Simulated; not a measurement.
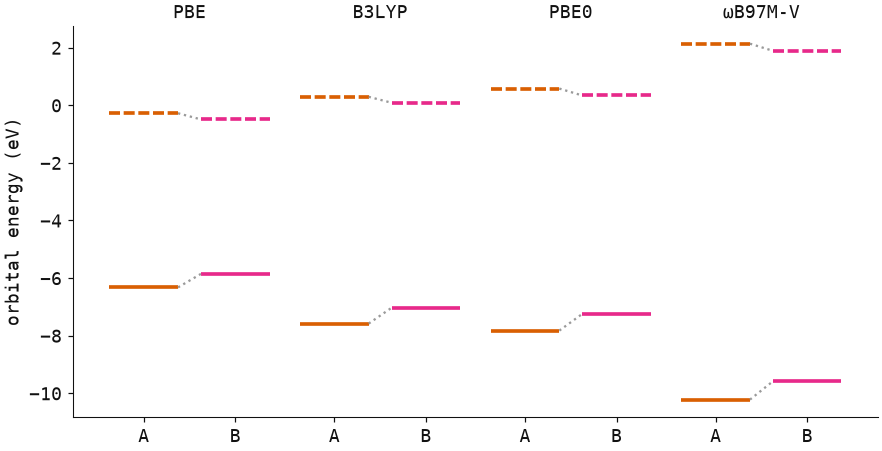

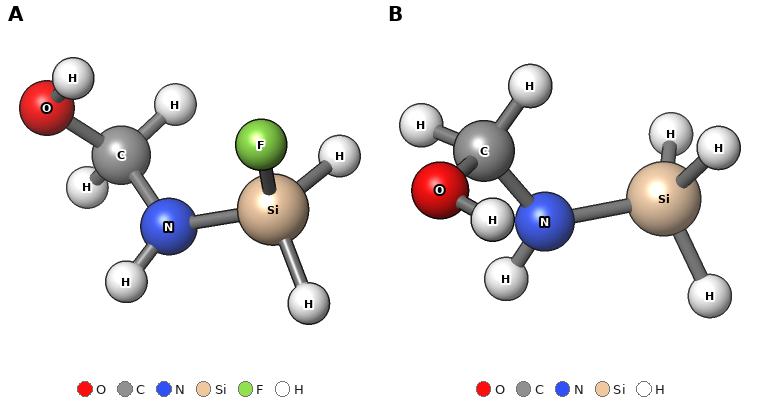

One change: A, CH₆FNOSi (SMILES OCN[SiH2]F), becomes B, CH₇NOSi (SMILES OCN[SiH3]). F on Si is replaced by H. HOMO (solid) and LUMO (dashed) computed in def2-TZVPP at PBE0-D4/def2-TZVP geometries, both minima by their frequencies, gas phase. Empty levels above zero depend strongly on the basis.

What does the change do to HOMO and LUMO?

PBE: the HOMO rises by 0.47 eV, the LUMO falls by 0.21 eV, and the separation goes from 6.05 to 5.36 eV. B3LYP: the HOMO rises by 0.55 eV, the LUMO falls by 0.21 eV, and the separation goes from 7.87 to 7.12 eV. PBE0: the HOMO rises by 0.58 eV, the LUMO falls by 0.24 eV, and the separation goes from 8.40 to 7.59 eV. ωB97M-V: the HOMO rises by 0.63 eV, the LUMO falls by 0.25 eV, and the separation goes from 12.36 to 11.48 eV.

Do the functionals agree on the effect?

They agree on the direction for both levels; the HOMO shift lies between 0.47 and 0.63 eV and the LUMO shift between −0.25 and −0.21 eV, while the separations themselves differ by up to 6.3 eV between functionals.

Note: one conformer of each flexible molecule.
